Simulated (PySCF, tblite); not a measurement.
**C₅H₁₄GeSSi: geometry, infrared bands and NMR shifts**

Aim: predict the infrared bands and NMR shifts of C₅H₁₄GeSSi (`[CH3][GeH2][SiH2][C@@H](C)C(C)=S`).

The runs use tblite 0.8.0 and PySCF 2.14.0, with density-fitted response routines of our own; the level of theory stands in each step. All values are computed, except where a source is named. Atoms are numbered from 0 throughout.

## Step 1: The starting structure

22 atoms, charge 0, multiplicity 1; geometry from: force field or distance geometry start.

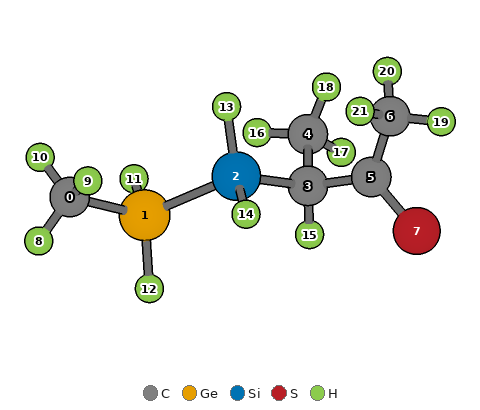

As it starts; carbon grey, germanium amber, silicon blue, sulfur red, hydrogen green, atoms numbered.

## Step 2: Relaxing the molecule with GFN2-xTB

Job settings and geometry (Å):

```
{"job": {"kind": "relax", "xc": "GFN2-xTB", "basis": "xTB"}, "charge": 0, "multiplicity": 1}
C      3.816300     0.576900     0.316900
Ge     2.378000    -0.614000    -0.250800
Si     0.422200     0.590800    -0.170100
C     -0.995100    -0.558900    -0.558000
C     -1.328100    -1.471300     0.626600
C     -2.249600     0.208500    -0.854500
C     -2.906700     1.104100     0.106300
S     -2.851600     0.096300    -2.158800
H      4.664100     0.471900    -0.375800
H      3.429200     1.635600     0.362900
H      4.162900     0.272100     1.321100
H      2.319400    -1.806500     0.736000
H      2.661100    -1.142500    -1.653500
H      0.260700     1.141700     1.179200
H      0.502600     1.690800    -1.168300
H     -0.793300    -1.199800    -1.433200
H     -0.361100    -1.863900     1.001000
H     -1.933900    -2.320100     0.226600
H     -1.929400    -0.972500     1.385900
H     -3.862600     1.476000    -0.341900
H     -3.123800     0.661200     1.092500
H     -2.291800     2.042900     0.208400
```

Launch:

```bash
$ OMP_NUM_THREADS=1 python probes_run.py task.json out
```

One launch serves the whole session: the jobs run in the order shown.

The log of the run:

```text
step      E/eV     max force
  0    -671.10429   13.899
  1    -671.75116    6.767
  2    -672.21565    3.888
  3    -672.39085    2.651
  4    -672.46102    0.596
  5    -672.49936    0.498
  6    -672.56202    0.324
  7    -672.57182    0.253
  8    -672.59445    0.366
  9    -672.60544    0.378
 10    -672.61479    0.172
 11    -672.62026    0.164
 12    -672.62621    0.243
 13    -672.63056    0.228
 14    -672.63313    0.092
 15    -672.63474    0.073
 16    -672.63652    0.151
 17    -672.63885    0.194
 18    -672.64167    0.150
 19    -672.64456    0.120
 20    -672.64729    0.102
 21    -672.64982    0.144
 22    -672.65231    0.126
 23    -672.65515    0.170
 24    -672.65872    0.167
 25    -672.66266    0.195
 26    -672.66599    0.189
 27    -672.66811    0.113
 28    -672.66942    0.071
 29    -672.67054    0.078
 30    -672.67174    0.105
 31    -672.67301    0.099
 32    -672.67435    0.084
 33    -672.67584    0.090
 34    -672.67756    0.110
 35    -672.67949    0.116
 36    -672.68148    0.096
 37    -672.68332    0.100
 38    -672.68481    0.098
 39    -672.68600    0.083
 40    -672.68696    0.093
 41    -672.68835    0.109
 42    -672.69093    0.168
 43    -672.69454    0.195
 44    -672.69759    0.178
 45    -672.69998    0.132
 46    -672.70169    0.100
 47    -672.70286    0.140
 48    -672.70421    0.109
 49    -672.70601    0.079
 50    -672.70700    0.073
 51    -672.70831    0.085
 52    -672.70944    0.082
 53    -672.71055    0.077
 54    -672.71150    0.064
 55    -672.71253    0.080
 56    -672.71372    0.083
 57    -672.71509    0.095
 58    -672.71649    0.077
 59    -672.71776    0.101
 60    -672.71899    0.122
 61    -672.72053    0.105
 62    -672.72304    0.089
 63    -672.72488    0.095
 64    -672.72686    0.114
 65    -672.72875    0.102
 66    -672.73055    0.097
 67    -672.73240    0.105
 68    -672.73420    0.119
 69    -672.73610    0.096
 70    -672.73742    0.087
 71    -672.73882    0.083
 72    -672.74035    0.079
 73    -672.74207    0.083
 74    -672.74347    0.089
 75    -672.74459    0.104
 76    -672.74610    0.093
 77    -672.74911    0.088
 78    -672.75186    0.102
 79    -672.75443    0.097
 80    -672.75630    0.081
 81    -672.75793    0.082
 82    -672.75963    0.071
 83    -672.76096    0.084
 84    -672.76226    0.091
 85    -672.76343    0.078
 86    -672.76624    0.107
 87    -672.76748    0.114
 88    -672.76893    0.079
 89    -672.76966    0.076
 90    -672.77052    0.065
 91    -672.77159    0.062
 92    -672.77250    0.051
 93    -672.77307    0.054
 94    -672.77349    0.050
 95    -672.77406    0.049
 96    -672.77461    0.043
 97    -672.77507    0.045
 98    -672.77541    0.043
 99    -672.77575    0.046
100    -672.77623    0.045
101    -672.77690    0.042
102    -672.77761    0.056
103    -672.77817    0.053
104    -672.77860    0.074
105    -672.77910    0.069
106    -672.77957    0.056
107    -672.78026    0.034
108    -672.78053    0.035
109    -672.78085    0.034
110    -672.78105    0.030
111    -672.78128    0.033
112    -672.78152    0.034
113    -672.78174    0.028
114    -672.78191    0.025
115    -672.78206    0.028
116    -672.78219    0.027
117    -672.78231    0.026
118    -672.78240    0.023
119    -672.78249    0.021
120    -672.78259    0.018
121    -672.78269    0.023
122    -672.78280    0.024
123    -672.78290    0.027
124    -672.78301    0.025
125    -672.78314    0.029
126    -672.78325    0.024
127    -672.78333    0.014
128    -672.78337    0.014
129    -672.78340    0.013
130    -672.78342    0.008
```

Relaxation path: (not every step is listed)

```tsv
step	energy from step 0 (eV)	largest force (eV/Å)
0	0.0000	13.8990
1	-0.6469	6.7667
2	-1.1114	3.8882
3	-1.2866	2.6506
4	-1.3567	0.5955
5	-1.3951	0.4981
6	-1.4577	0.3243
7	-1.4675	0.2532
8	-1.4902	0.3658
19	-1.5403	0.1196
30	-1.5675	0.1048
41	-1.5841	0.1090
52	-1.6051	0.0821
63	-1.6206	0.0946
74	-1.6392	0.0887
85	-1.6591	0.0777
96	-1.6703	0.0430
107	-1.6760	0.0337
118	-1.6781	0.0232
125	-1.6789	0.0289
126	-1.6790	0.0236
127	-1.6790	0.0139
128	-1.6791	0.0143
129	-1.6791	0.0131
130	-1.6791	0.0083
```

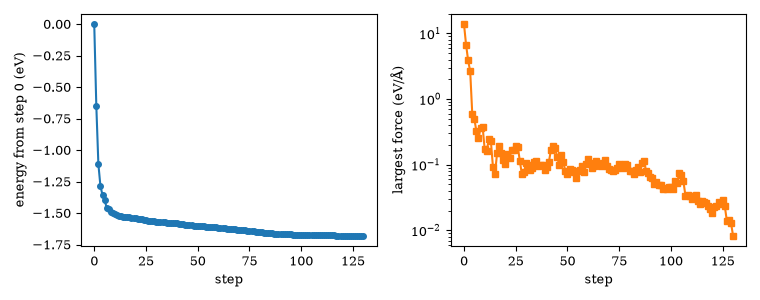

Energy and force, step by step.

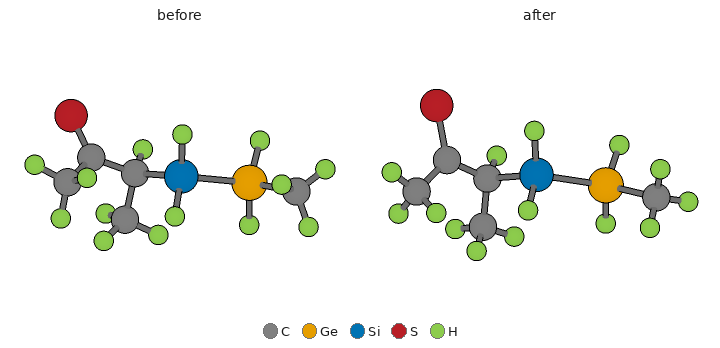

The geometry before (left) and after (right).

Close pairs (by a distance rule), those that changed most:

```tsv
bond	before (Å)	after (Å)	change (Å)
C5–S7	1.441	1.635	+0.194
Si2–C3	1.866	1.937	+0.072
Ge1–Si2	2.299	2.346	+0.047
C0–H9	1.128	1.088	-0.041
C6–H21	1.127	1.090	-0.037
Ge1–H11	1.549	1.513	-0.036
C6–H19	1.119	1.087	-0.032
C3–C5	1.500	1.469	-0.031
```

The end geometry stands in the next job.

## Step 3: Infrared spectrum with GFN2-xTB

Job settings and geometry (Å):

```
{"job": {"kind": "ir", "xc": "GFN2-xTB", "basis": "xTB"}, "charge": 0, "multiplicity": 1}
C      3.927208     0.504536     0.333496
Ge     2.391734    -0.553051    -0.302178
Si     0.403410     0.690809    -0.334291
C     -1.099729    -0.515602    -0.529851
C     -1.264759    -1.364490     0.724617
C     -2.255046     0.314464    -0.895087
C     -3.123919     0.862863     0.183323
S     -2.543769     0.688907    -2.460059
H      4.840997    -0.084514     0.332921
H      4.084564     1.370547    -0.305191
H      3.758267     0.863089     1.346173
H      2.334222    -1.800953     0.551157
H      2.762465    -1.108975    -1.655152
H      0.189183     1.427484     0.922075
H      0.379562     1.662240    -1.427657
H     -0.853865    -1.162267    -1.377538
H     -0.369892    -1.965242     0.884292
H     -2.110837    -2.043114     0.620105
H     -1.424199    -0.750495     1.607895
H     -3.823542     1.586196    -0.227916
H     -3.691274     0.057120     0.651396
H     -2.521191     1.339833     0.955836
```

The log of the run:

```text
mode    cm-1     km/mol
  1     -16.4      0.86
  2      29.1      0.85
  3      60.0      2.27
  4      71.1      1.24
  5     115.7      0.12
  6     133.5      0.22
  7     138.5      0.46
  8     164.0      0.61
  9     227.8      2.60
 10     238.1      1.88
 11     272.5      0.75
 12     311.4     34.75
 13     359.6      7.67
 14     365.3      1.10
 15     407.3      2.95
 16     452.7      3.43
 17     473.8      2.69
 18     565.5      9.90
 19     585.2    152.73
 20     593.3      1.75
 21     611.0    421.63
 22     658.5     25.27
 23     698.5    147.16
 24     767.5    343.26
 25     771.1    135.76
 26     815.3     99.35
 27     828.4     72.84
 28     874.2    147.98
 29     950.3     60.26
 30     979.4     13.74
 31     995.5     10.22
 32    1051.7     12.68
 33    1088.4     18.73
 34    1140.4     91.47
 35    1207.9    134.32
 36    1261.1     52.84
 37    1331.9      1.61
 38    1335.2     90.39
 39    1380.7     25.81
 40    1413.3      4.37
 41    1461.8      2.98
 42    1463.6      3.28
 43    1464.5      1.00
 44    1465.8      0.02
 45    1499.3      4.74
 46    1506.1      5.99
 47    1889.6    331.67
 48    1955.9    468.59
 49    2181.3    295.93
 50    2264.5    233.49
 51    2933.1     25.73
 52    2986.3      7.41
 53    3001.8     16.79
 54    3005.7     21.76
 55    3008.6     34.37
 56    3010.6     29.02
 57    3013.3     17.57
 58    3013.6      9.16
 59    3033.9     17.32
 60    3048.8     12.32
```

Which atoms move in the most intense modes:

```tsv
cm⁻¹	km/mol	atoms
585	152.7	C0 60 %, Ge1 19 %
611	421.6	H11 32 %, H12 26 %, H14 10 %, H8 10 %
768	343.3	H13 21 %, H14 19 %, C3 13 %, C6 11 %
874	148.0	H12 47 %, H11 47 %
1890	331.7	H11 72 %, H12 27 %
1956	468.6	H12 71 %, H11 27 %
2181	295.9	H13 97 %
2264	233.5	H14 97 %
```

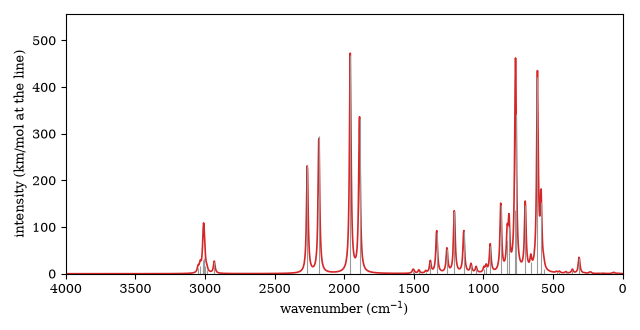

The infrared spectrum from these modes, unscaled. Lines are broadened to a width of 14 cm⁻¹ (Lorentzian).

## Step 4: Shielding tensors: PBE0/pcSseg-1

Same as in step 3 but for these lines:

```diff
@@ -1,2 +1,2 @@
-{"job": {"kind": "ir", "xc": "GFN2-xTB", "basis": "xTB"}, "charge": 0, "multiplicity": 1}
+{"job": {"kind": "nmr", "xc": "PBE0", "basis": "pcSseg-1"}, "charge": 0, "multiplicity": 1}
 C      3.927208     0.504536     0.333496
```

With the program's defaults for keys left out, this is: GIAO PBE0/pcSseg-1 NMR shielding, non-relativistic, gas phase.

The log of the run:

```text
coarse grid: 80656 points
cycle   1  E = -2962.4916080334  dE = -7.812e-02  |g| = 9.524e-01  |ddm| = 4.300e+00
cycle   2  E = -2962.4205493980  dE =  7.106e-02  |g| = 1.054e+00  |ddm| = 1.446e+00
cycle   3  E = -2962.5786697076  dE = -1.581e-01  |g| = 2.443e-01  |ddm| = 1.098e+00
cycle   4  E = -2962.5928912741  dE = -1.422e-02  |g| = 9.797e-02  |ddm| = 3.883e-01
cycle   5  E = -2962.5952785058  dE = -2.387e-03  |g| = 1.174e-02  |ddm| = 1.255e-01
cycle   6  E = -2962.5953152875  dE = -3.678e-05  |g| = 3.404e-03  |ddm| = 1.719e-02
cycle   7  E = -2962.5953179624  dE = -2.675e-06  |g| = 8.567e-04  |ddm| = 3.959e-03
final grid: 167960 points
cycle   8  E = -2962.5952938664  dE =  5.940e-09  |g| = 1.224e-03  |ddm| = 4.552e-03
cycle   9  E = -2962.5952931168  dE =  7.497e-07  |g| = 2.080e-03  |ddm| = 3.658e-03
cycle  10  E = -2962.5952942327  dE = -1.116e-06  |g| = 3.574e-04  |ddm| = 2.588e-03
cycle  11  E = -2962.5952942668  dE = -3.413e-08  |g| = 3.685e-05  |ddm| = 4.250e-04
cycle  12  E = -2962.5952942672  dE = -3.097e-10  |g| = 8.046e-06  |ddm| = 5.505e-05
converged SCF energy = -2962.5952942672

GIAO shielding tensors (ppm)
atom      isotropic    diamagn.    paramagn.     s11        s22        s33       span
  0 C      195.272     250.131     -54.859    191.541    195.694    198.580      7.040
  1 Ge    1592.625    2760.441   -1167.816   1531.063   1548.568   1698.245    167.182
  2 Si     372.982     882.656    -509.674    292.708    364.473    461.766    169.058
  3 C      132.739     254.848    -122.109    100.249    127.348    170.619     70.371
  4 C      169.562     248.903     -79.340    158.698    167.220    182.770     24.072
  5 C      -89.148     260.417    -349.565   -260.076   -151.846    144.479    404.555
  6 C      147.753     247.698     -99.945    127.182    137.876    178.201     51.018
  7 S     -414.905    1057.291   -1472.196  -1417.551   -331.163    503.999   1921.550
  8 H       31.217      27.029       4.187     25.386     27.697     40.568     15.181
  9 H       31.472      29.555       1.917     25.853     28.843     39.719     13.866
 10 H       31.535      30.670       0.865     25.703     29.181     39.721     14.018
 11 H       27.950      32.034      -4.084     20.993     24.057     38.799     17.806
 12 H       27.923      31.540      -3.617     20.951     23.129     39.691     18.740
 13 H       27.530      31.455      -3.925     23.472     28.013     31.104      7.632
 14 H       27.554      31.045      -3.491     23.380     27.577     31.707      8.327
 15 H       27.795      34.563      -6.768     25.479     27.335     30.571      5.091
 16 H       30.263      32.308      -2.044     24.325     30.815     35.650     11.325
 17 H       30.153      30.671      -0.518     26.279     26.857     37.321     11.042
 18 H       30.220      32.351      -2.131     27.832     28.214     34.614      6.782
 19 H       28.529      28.778      -0.249     24.711     28.526     32.351      7.640
 20 H       29.010      28.062       0.948     24.665     29.137     33.227      8.562
 21 H       28.698      30.270      -1.573     24.695     29.664     31.734      7.039
```

It took 78 s on 1 thread of Arm Neoverse V1, shared host; peak memory 1.1 GiB.

The references, computed at this level on geometries of the same kind, shield at (ppm): 1H TMS 31.72, 13C TMS 186.9, 29Si TMS 349.2, 33S CS2 504, 73Ge GeMe4 1331. Their shielding less the atom's gives the shift. The references are single molecules in the gas phase. Atoms listed in one row are averaged.

```tsv
atoms	environment	σ (ppm)	δ (ppm)
C5	thiocarbonyl carbon	-89.1	276.1
C3	sp3 CH bonded to Si	132.7	54.2
C6	methyl carbon	147.8	39.2
C4	methyl carbon	169.6	17.4
C0	methyl carbon bonded to Ge	195.3	-8.3
H13	hydrogen on a silicon bonded to C, Ge	27.53	4.19
H14	hydrogen on a silicon bonded to C, Ge	27.55	4.16
H15	hydrogen on an sp3 CH bonded to Si	27.80	3.92
H12	hydrogen on a germanium bonded to C, Si	27.92	3.79
H11	hydrogen on a germanium bonded to C, Si	27.95	3.77
H19, H20, H21	hydrogen on a methyl carbon	28.75	2.97
H16, H17, H18	hydrogen on a methyl carbon	30.21	1.51
H8, H9, H10	hydrogen on a methyl carbon bonded to Ge	31.41	0.31
Ge1	germanium bonded to C, Si, 2 H	1593	-262
Si2	silicon bonded to C, Ge, 2 H	373.0	-23.8
S7	thione sulfur	-415	919
```

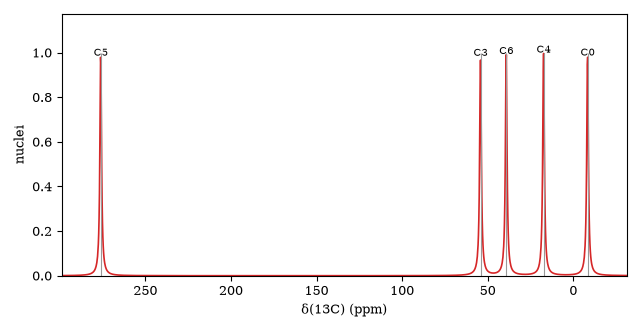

13C lines at the computed shifts, without couplings. Lines are broadened to a width of 1 ppm (Lorentzian).

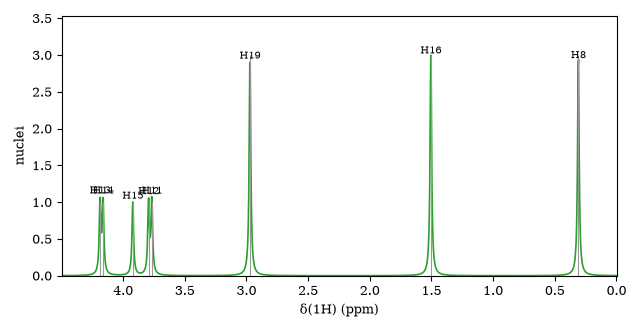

1H lines at the computed shifts, without couplings. Lines are broadened to a width of 0.02 ppm (Lorentzian).

The run also stored atomic charges by several schemes (e):

```tsv
atoms	Mulliken	IAO	Hirshfeld	ESP fit
C0	-0.54	-0.66	-0.20	-0.58
Ge1	-0.07	0.35	0.25	0.45
Si2	0.57	0.48	0.25	-0.05
C3	-0.49	-0.35	-0.11	0.03
C4	-0.22	-0.42	-0.12	-0.23
C5	-0.35	-0.01	0.06	0.15
C6	-0.15	-0.43	-0.12	-0.24
S7	-0.08	-0.14	-0.15	-0.29
```

IAO charges:

C0 -0.66; Ge1 0.35; Si2 0.48; C3 -0.35; C4 -0.42; C5 -0.01; C6 -0.43; S7 -0.14; H8 0.16; H9 0.15; H10 0.15; H11 -0.08; H12 -0.08; H13 -0.11; H14 -0.09; H15 0.17; H16 0.15; H17 0.15; H18 0.14; H19 0.17; H20 0.16; H21 0.15

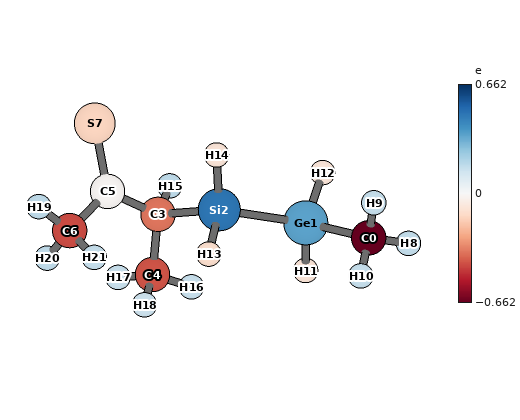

IAO charges, as colours on the atoms.

Mayer bond orders: C0–Ge1 1.00, Ge1–Si2 0.90, Si2–C3 0.80, C3–C4 1.04, C3–C5 1.00, C5–C6 1.01, C5–S7 1.87.

## Step 5: Summary of results

```
                                                              quantity                                               value
                             strongest single infrared mode (GFN2-xTB)                               1956 cm⁻¹, 469 km/mol
                                          zero-point energy (GFN2-xTB)                                      104.3 kcal/mol
                                13C shifts against TMS (PBE0/pcSseg-1)                   276.1, 54.2, 39.2, 17.4, -8.3 ppm
1H shifts against TMS (PBE0/pcSseg-1, means over atoms taken as alike)  4.19, 4.16, 3.92, 3.79, 3.77, 2.97, 1.51, 0.31 ppm
                             73Ge shifts against GeMe4 (PBE0/pcSseg-1)                                            -262 ppm
                               29Si shifts against TMS (PBE0/pcSseg-1)                                           -23.8 ppm
                                33S shifts against CS2 (PBE0/pcSseg-1)                                             919 ppm
```

The optimisation took 130 steps and gained 1.679 eV; among the close pairs (by a distance rule), C5–S7 changed most, from 1.441 to 1.635 Å. The lowest mode is slightly imaginary (16i cm⁻¹), a soft motion within the noise of the Hessian, so the minimum is not strictly shown. The strongest single mode, at 1956 cm⁻¹, moves mainly H12. GFN2-xTB is a fitted tight-binding method: band positions and strengths are rough. Its intensities can rank the bands wrongly. C5 (thiocarbonyl carbon) lies farthest downfield among carbon, at 276.1 ppm; the small n→π* gap of C=S deshields it strongly. At PBE0/pcSseg-1: Shielding is most anisotropic at S7 (span 1922 ppm, paramagnetic term -1472 ppm). Spin-orbit coupling is left out, which matters for shieldings and couplings at and beside the heavy atoms.
